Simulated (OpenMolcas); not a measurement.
# A workflow on HS (SMILES [SH])

Wanted: a single-point energy (ROHF/ANO-R0), then the energy (CASSCF(7,5)/ANO-R1), then the energy (CASPT2(7,5)/ANO-R1) of HS. 

The calculation is run with OpenMolcas 26.06.

## 1. The molecule

HS: 2 atoms, total charge 0, spin state doublet. SMILES: `[SH]`. The coordinates come from a PBE0-D4/def2-TZVP relaxation.

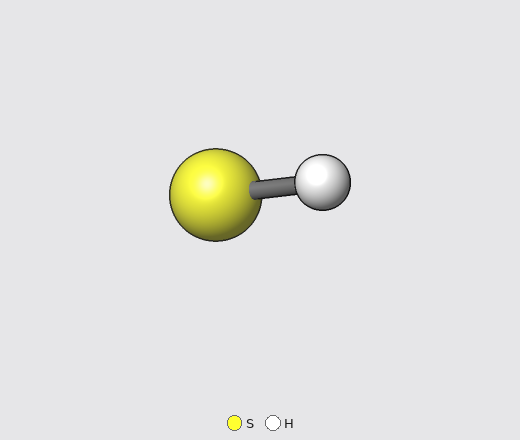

The structure, seen from a chosen angle (sulfur yellow, hydrogen white).

## 2. A single-point energy at ROHF/ANO-R0 (sfX2C) (run 1)

The input, mol.xyz:

```xyz
2

S      0.574560    -0.187810     0.295460
H     -0.574560     0.187810    -0.295460
```

The input, step1.inp:

```
&GATEWAY
 Coord=mol.xyz
 Basis=ANO-R0
 Group=NoSym

&SEWARD

&SCF
 UHF
 Spin=2
 PrOrbitals=0

&RASSCF
 FileOrb=$Project.UnaOrb
 Spin=2
 Nactel=1 0 0
 Inactive=8
 Ras2=1
 OutOrbitals=Canonical
 OrbListing=Nothing
```

Run with:

```console
$ export MOLCAS_MEM=1860
$ pymolcas step1.inp > step1.log
```

Output:

```text
--- Start Module: gateway ---
[...]
--- Stop Module: gateway /rc=_RC_ALL_IS_WELL_ ---
[...]
      Basis functions           10
[...]
--- Start Module: scf ---
[...]
       Convergence after   8 Iterations
[...]
::    Total SCF energy                               -399.0238363914
[...]
      Total spin, S                                     0.5011434053
[...]
--- Stop Module: scf /rc=_RC_ALL_IS_WELL_ ---
[...]
--- Start Module: rasscf ---
[...]
      Number of active orbitals                  1
[...]
      Spin quantum number                      0.5
[...]
      Active orbitals                            1
[...]
      Number of CSFs                             1
[...]
      Number of root(s) required                 1
[...]
      Convergence after  5 iterations
[...]
      printout of CI-coefficients larger than  0.05 for root  1
      energy=    -399.023382
      conf/sym  1     Coeff  Weight
             1  u   1.00000 1.00000
      Natural orbitals and occupation numbers for root  1
      sym 1:   1.000000
      ************************************************************************************************************************
      *                                                    Final results                                                     *
[...]
::    RASSCF root number  1 Total energy:   -399.02338150
[...]
      Total electronic charge=   17.000000
      Total            charge=   -0.000000
[...]
      Dipole Moment (debye):
      Origin of the operator (angstrom)=    0.5394   -0.1763    0.2774
                   X= -6.0064E-01               Y=  1.9634E-01               Z= -3.0887E-01           Total=  7.0336E-01
      Quadrupole Moment (debye*angstrom):
[...]
--- Stop Module: rasscf /rc=_RC_ALL_IS_WELL_ ---
[...]
```

Wall time 5.1 s (1 thread of AMD EPYC 7R43 (Zen 3), shared host); peak memory 0.41 GiB.

## 3. A single-point energy at CASSCF(7,5)/ANO-R1 (sfX2C, RICD fitting) (run 2)

mol.xyz is that of step 2.

The input, step2.inp:

```
* HS CASSCF
&gateway
coord=mol.xyz
basis=ANO-R0
group=NoSym
&seward
&rasscf
fileorb=$CurrDir/step1.RasOrb
spin=2
nactel=7 0 0
inactive=5
ras2=5
orblisting=Nothing
>>> COPY $Project.RunFile RUNFIL1
>>> COPY $Project.RasOrb INPORB
&gateway
coord=mol.xyz
basis=ANO-R1
group=NoSym
ricd
&seward
>>> COPY $Project.RunFile RUNFIL2
&expbas
&rasscf
fileorb=$Project.ExpOrb
spin=2
nactel=7 0 0
inactive=5
ras2=5
orblisting=Nothing
```

Run with:

```console
$ export MOLCAS_MEM=1860
$ pymolcas step2.inp > step2.log
```

Output:

```text
--- Start Module: gateway ---
[...]
--- Stop Module: gateway /rc=_RC_ALL_IS_WELL_ ---
[...]
      Basis functions           10
[...]
      Number of active orbitals                  5
[...]
      Spin quantum number                      0.5
[...]
      Active orbitals                            5
[...]
      Number of CSFs                            40
[...]
      Number of root(s) required                 1
[...]
      Convergence after  4 iterations
[...]
      printout of CI-coefficients larger than  0.05 for root  1
      energy=    -399.034890
      conf/sym  11111     Coeff  Weight
             1  222u0  -0.99337 0.98679
            22  202u2  -0.10053 0.01011
      Natural orbitals and occupation numbers for root  1
      sym 1:   1.998042   1.978359   1.999067   1.000000   0.024532
      ************************************************************************************************************************
      *                                                    Final results                                                     *
[...]
::    RASSCF root number  1 Total energy:   -399.03488950
[...]
      Basis functions           23
[...]
--- Start Module: expbas ---
[...]
--- Stop Module: expbas /rc=_RC_ALL_IS_WELL_ ---
--- Start Module: rasscf ---
[...]
      Convergence after 15 iterations
[...]
      Natural orbitals and occupation numbers for root  1
      sym 1:   1.996310   1.976914   1.999600   1.000000   0.027176
      ************************************************************************************************************************
      *                                                    Final results                                                     *
[...]
::    RASSCF root number  1 Total energy:   -399.19857667
[...]
      Total electronic charge=   17.000000
      Total            charge=   -0.000000
[...]
      Dipole Moment (debye):
      Origin of the operator (angstrom)=    0.5394   -0.1763    0.2774
                   X= -7.7840E-01               Y=  2.5444E-01               Z= -4.0029E-01           Total=  9.1153E-01
      Quadrupole Moment (debye*angstrom):
[...]
--- Stop Module: rasscf /rc=_RC_ALL_IS_WELL_ ---
[...]
```

Wall time 8.1 s (1 thread of AMD EPYC 7R43 (Zen 3), shared host); peak memory 0.41 GiB.

## 4. The energy at CASPT2(7,5)/ANO-R1 (sfX2C, RICD fitting, ipea shift 0.25 Eh, pt2 variant SS) (run 3)

mol.xyz is that of step 3.

The input, step3.input:

```
&GATEWAY
 Coord
 mol.xyz
 Basis
 ANO-R1
 Group
 NoSym
 RICD

&SEWARD

&RASSCF
 FileOrb
 $CurrDir/step2.RasOrb
 Spin
 2
 Nactel
 7 0 0
 Inactive
 5
 Ras2
 5
 OrbListing
 Nothing

&CASPT2
 Imaginary
 0.2
```

Run with:

```console
$ export MOLCAS_MEM=1860
$ pymolcas step3.input > step3.log
```

Output:

```text
--- Start Module: gateway ---
[...]
--- Stop Module: gateway /rc=_RC_ALL_IS_WELL_ ---
[...]
      Basis functions           23
[...]
--- Start Module: rasscf ---
[...]
      Number of active orbitals                  5
[...]
      Spin quantum number                      0.5
[...]
      Active orbitals                            5
[...]
      Number of CSFs                            40
[...]
      Number of root(s) required                 1
[...]
      Convergence after  4 iterations
[...]
      printout of CI-coefficients larger than  0.05 for root  1
      energy=    -399.198577
      conf/sym  11111     Coeff  Weight
             1  222u0  -0.99243 0.98492
            22  202u2  -0.10629 0.01130
      Natural orbitals and occupation numbers for root  1
      sym 1:   1.996310   1.976915   1.999600   1.000000   0.027175
      ************************************************************************************************************************
      *                                                    Final results                                                     *
[...]
::    RASSCF root number  1 Total energy:   -399.19857667
[...]
      Total electronic charge=   17.000000
      Total            charge=   -0.000000
[...]
      Dipole Moment (debye):
      Origin of the operator (angstrom)=    0.5394   -0.1763    0.2774
                   X= -7.7839E-01               Y=  2.5444E-01               Z= -4.0028E-01           Total=  9.1152E-01
      Quadrupole Moment (debye*angstrom):
[...]
--- Stop Module: rasscf /rc=_RC_ALL_IS_WELL_ ---
[...]
--- Start Module: caspt2 ---
[...]
      E2 (Variational):          -0.1032760133
      Total energy:            -399.3018526869
[...]
      Reference weight:           0.95501
[...]
::    CASPT2 Root  1     Total energy:   -399.30185269
[...]
--- Stop Module: caspt2 /rc=_RC_ALL_IS_WELL_ ---
[...]
```

Run time: 3.9 s. Hardware: 1 thread of AMD EPYC 7R43 (Zen 3), shared host; peak memory 0.085 GiB.

## 5. Results

```
                                                 quantity          value
                         run 1, ROHF/ANO-R0: total energy  -399.02338 Eh
                        run 1, ROHF/ANO-R0: dipole moment         0.70 D
                  run 2, CASSCF(7,5)/ANO-R1: total energy  -399.19858 Eh
run 2, CASSCF(7,5)/ANO-R1: dipole moment (CASSCF density)         0.91 D
                  run 3, CASPT2(7,5)/ANO-R1: total energy  -399.30185 Eh
run 3, CASPT2(7,5)/ANO-R1: dipole moment (CASSCF density)         0.91 D
```
